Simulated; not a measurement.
**C₂H₄AlNO: density, localisation and related maps**

Input file:

```
crystal:
  periodic: [false, false, false]
  atoms:
    - { symbol: "N", position_ang: [0.2366, 1.8197, -1.3011] }
    - { symbol: C, position_ang: [0.7299, 0.7844, -0.9217] }
    - { symbol: C, position_ang: [1.2627, -0.3207, -0.5309] }
    - { symbol: O, position_ang: [0.7491, -1.184, 0.381] }
    - { symbol: Al, position_ang: [-1.0118, -0.9833, 1.1553] }
    - { symbol: H, position_ang: [-0.7586, 2.1436, -0.9626] }
    - { symbol: H, position_ang: [2.3035, -0.5727, -0.8905] }
    - { symbol: H, position_ang: [-1.8574, 0.3278, 0.8249] }
    - { symbol: H, position_ang: [-1.5655, -2.061, 2.2286] }
basis:
  gaussian: { orbitals: def2-SVP }
hamiltonian:
  xc: pbe0
  dispersion: d4
relax:
  f_tol: 0.02
  max_steps: 50
output:
  orbitals: {}
```

Launched as:

```sh
dft run input.yaml --threads 2 --pin off --max-ram 3072MiB --backend cpu --events-out ev --progress --plain --runs-dir out
```

The fields are those of the run's last geometry, not of the input's.

These are results of RKS PBE0-D4/def2-SVP, not measurements.

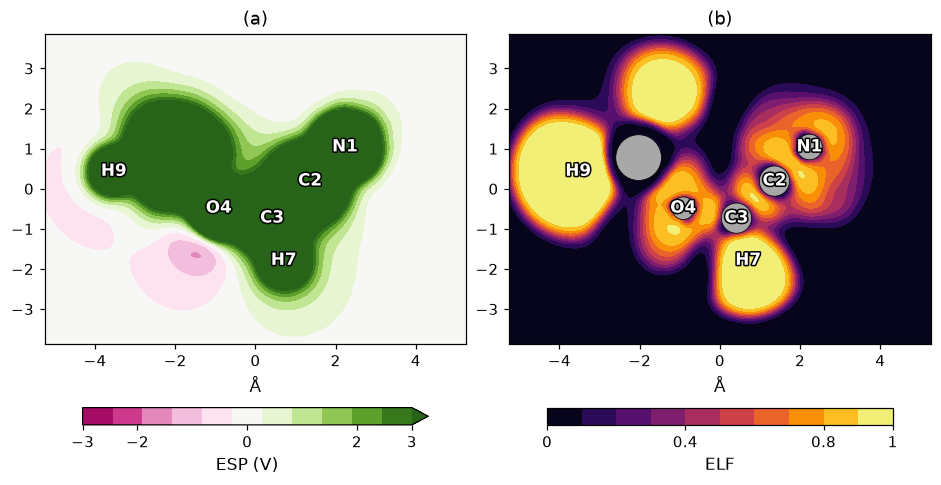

Figure 1. (a) molecular electrostatic potential; (b) electron localisation function on the plane of atoms C2, C3 and O4. Grey discs cover the atomic cores in the ELF map.

What does the map show?

- Atoms in the plane: N, C, O and H.
- C–N (1.23 Å): the ELF peaks at about 0.90 between the atoms (a multiple bond).
- C–C (1.32 Å): the ELF peaks at about 0.90 between the atoms: a short, multiple covalent bond.
- C–O (1.35 Å): the ELF peaks at about 0.90 between the atoms; a polar covalent bond.
- C–H (1.09 Å): the ELF climbs to about 1 towards the hydrogen, as it does in any bond to H; an ordinary covalent bond to hydrogen.
- The ELF also peaks beside O4, away from the bonds: lone-pair regions.
- In this plane, outside the dense part of the molecule, the potential is most negative (−1.4 V) near O4.

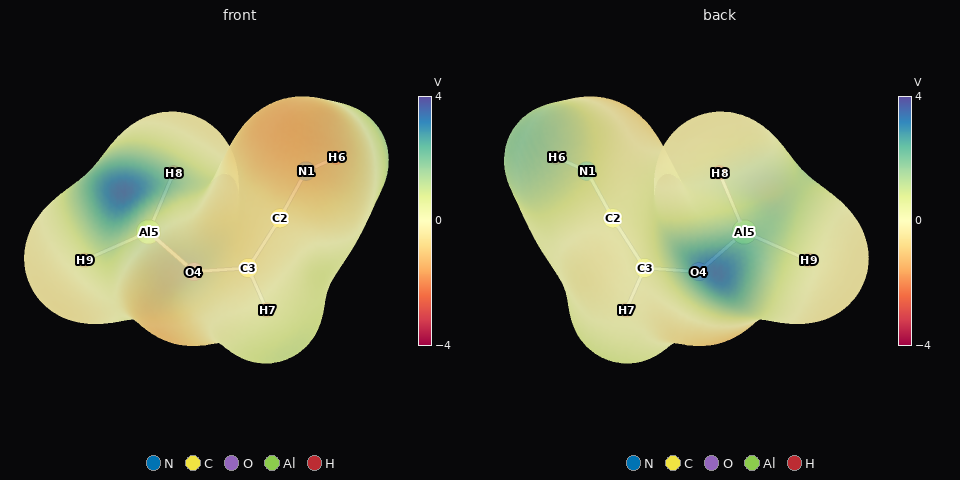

Figure 2. The electrostatic potential painted on the density surface at 0.002 e/bohr³, seen from the front and from behind; the colour scale runs from red (negative) to blue (positive).

Where is the surface potential most negative and most positive?

The most negative region (about −1.6 V) lies over N1, the most positive (about +3.4 V) over Al5. N1 is a likely acceptor of a hydrogen bond.

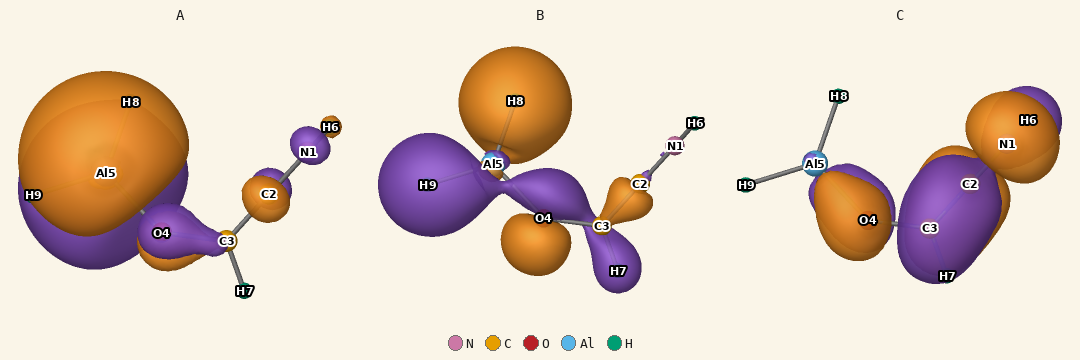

Figure 3. Three frontier orbitals at ±0.08 Å⁻³ᐟ² (orange and purple are the two phases), in no order.

Order the three orbitals by energy and name them.

B is the HOMO−1 (−8.47 eV). By Hirshfeld shares it lies mainly on H8 (about 30 %), Al5 (about 25 %), H9 (about 20 %) and O4 (about 20 %). C is the HOMO (−5.95 eV). It lies mainly on C3 (about 30 %), C2 (about 20 %), N1 (about 20 %) and O4 (about 15 %). A is the LUMO (−1.17 eV). It lies mainly on Al5 (about 75 %) and O4 (about 5 %).

What is the HOMO–LUMO gap?

4.78 eV between the orbital energies.

Timing: the PBE0-D4/def2-SVP relaxation behind this (9 atoms in its input) took 29 s of wall time on 2 threads of Intel Xeon Platinum 8488C (Sapphire Rapids), with a peak memory of 0.2 GiB. The host was shared, so the time is rough. The program was a development build.
